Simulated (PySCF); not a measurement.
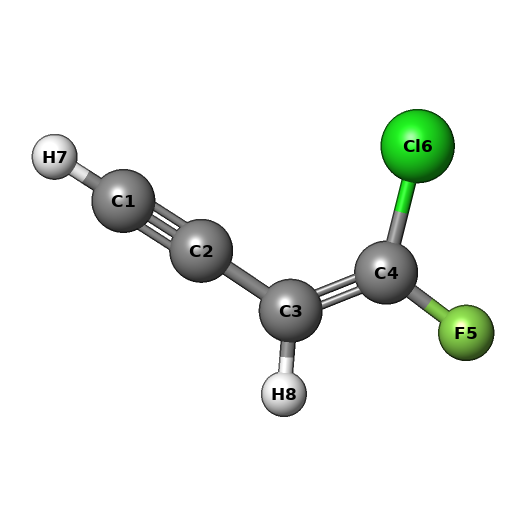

Numbered structure. Computed geometry: PBE0-D3(BJ)/def2-SVP optimisation. No frequency run is at hand to confirm it as a minimum.

What is the geometry at C1?

C1 has 2 neighbours (C2 at 1.21, H7 at 1.07 Å); the arrangement is linear.

What is the geometry at C2?

C2 has 2 neighbours (C1 at 1.21, C3 at 1.41 Å); the arrangement is linear.

Describe the coordination of atom 4.

C4 has 3 neighbours (C3 at 1.34, F5 at 1.32, Cl6 at 1.70 Å); the arrangement is trigonal planar.

Describe the coordination of atom 3.

C3 has 3 neighbours (C2 at 1.41, C4 at 1.34, H8 at 1.09 Å); the arrangement is trigonal planar.

What is the dihedral angle C2–C3–C4–Cl6?

0° in size, that is syn (eclipsed).

The PBE0-D3(BJ)/def2-SVP geometry optimisation behind this (8 atoms in its input) took 20 s (wall time) on one thread of Arm Neoverse V2, with a peak memory of 0.4 GiB. The host was shared, so the time is rough.
